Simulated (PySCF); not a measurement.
## Electronic structure of CAlF₃O in real space

The calculation's input:

```
{"job": {"kind": "inter", "xc": "wB97M-D3(BJ)", "basis": "def2-TZVPD", "pairs": false}, "charge": 0, "multiplicity": 1, "parts": [{"atoms": "0-3", "charge": 0, "multiplicity": 1}, {"atoms": "4-5", "charge": 0, "multiplicity": 1}]}
F     -0.489856    -1.469802     0.659900
Al    -0.222026     0.062177     0.057086
F      1.285763     0.744929     0.257424
F     -1.202040     0.631518    -1.166564
C     -1.194154     1.130057     1.694072
O     -1.691677     1.662748     2.542764
```

Run with:

```sh
OMP_NUM_THREADS=1 python cluster_run.py task.json out
```

Geometry: PBE0-D3(BJ)/def2-SVPD.

Theory: PySCF, wB97M-D3(BJ)/def2-TZVPD, SCF density, gas phase.

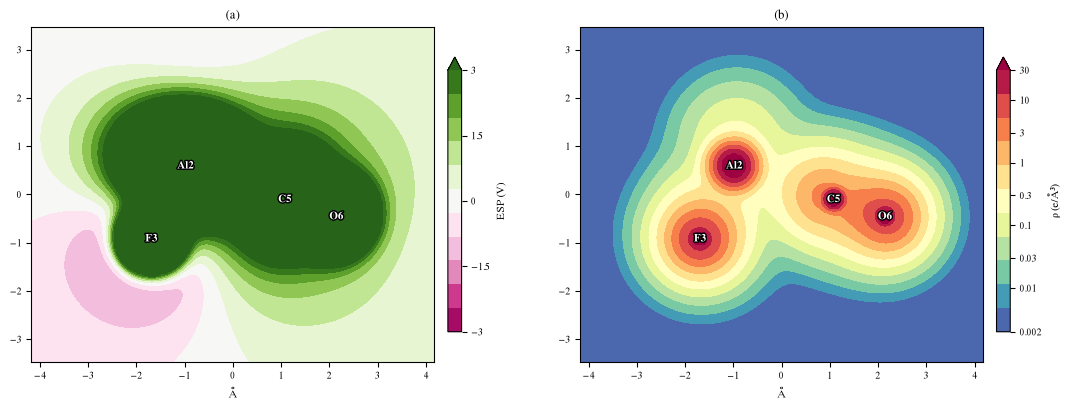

Figure 1. (a) electrostatic potential; (b) electron density on the plane of atoms F3, Al2 and C5.

Interpret the plot.

Answer. The section cuts through Al, F, C and O sites. C–O (1.12 Å): the density is about 4.3 e/Å³ at the midpoint. Al–F (1.67 Å): ρ is about 0.89 e/Å³ halfway. C–Al (2.18 Å): ρ is about 0.38 e/Å³ halfway. In this plane, outside the dense part of the molecule, the potential is most negative (−1.3 V) near F3.

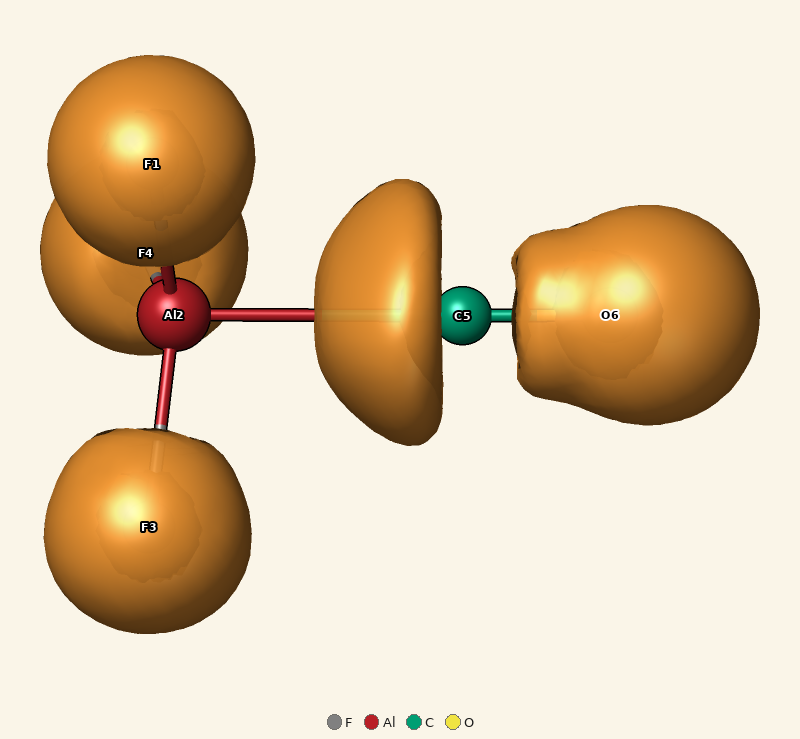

Figure 2. Isosurface of the electron localisation function at 0.75 (orange), seen from one side. Core shells and regions of very low density are left out.

What do the ELF domains correspond to?

Answer. The ELF exceeds this value in one lobe of the valence shell of C pointing towards Al (polar bonds), one region on O in which the atom's valence shell and bonds are merged and three regions wrapped around F (the valence shell of each).


C–O (1.12 Å): the ELF peaks at about 0.85 between the atoms (a short, multiple covalent bond). Al–F (1.67 Å): the ELF peaks at about 0.85 in the valence shell of F, 0.5 Å from its nucleus, and is about 0.40 at the midpoint.

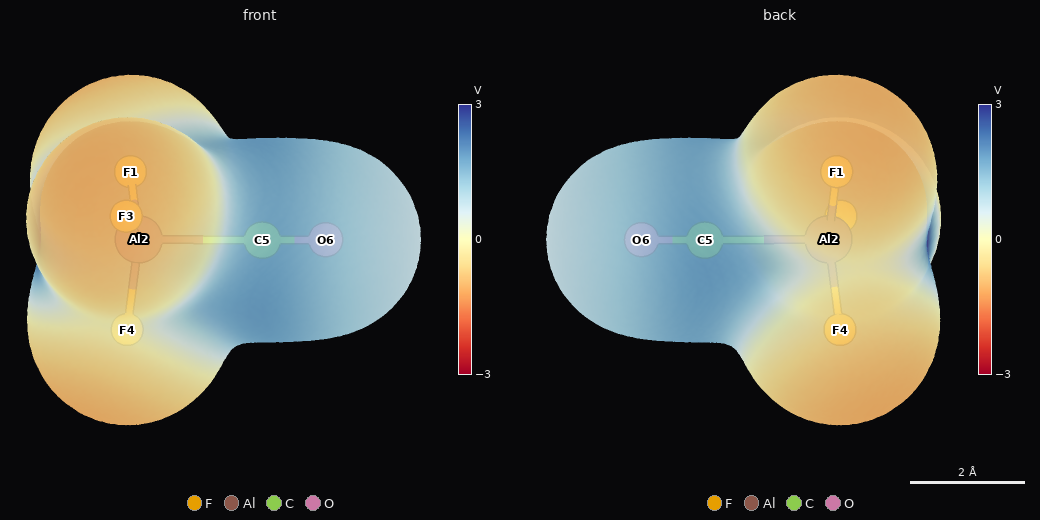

Figure 3. The electrostatic potential painted on the density surface at 0.001 e/bohr³, seen from the front and from behind; red is negative and blue positive.

Describe the electrostatic potential map.

Answer. The most negative region (about −1.1 V, or −25 kcal/mol for a unit charge) lies over F1, F3 and F4, the most positive (about +2.7 V, or +62 kcal/mol for a unit charge) over Al2.

Cost: the PySCF run behind this (6 atoms in its input) took 90 s on one thread of AMD EPYC 7R43, with a peak memory of 0.88 GiB. The host was shared, so the time is rough.
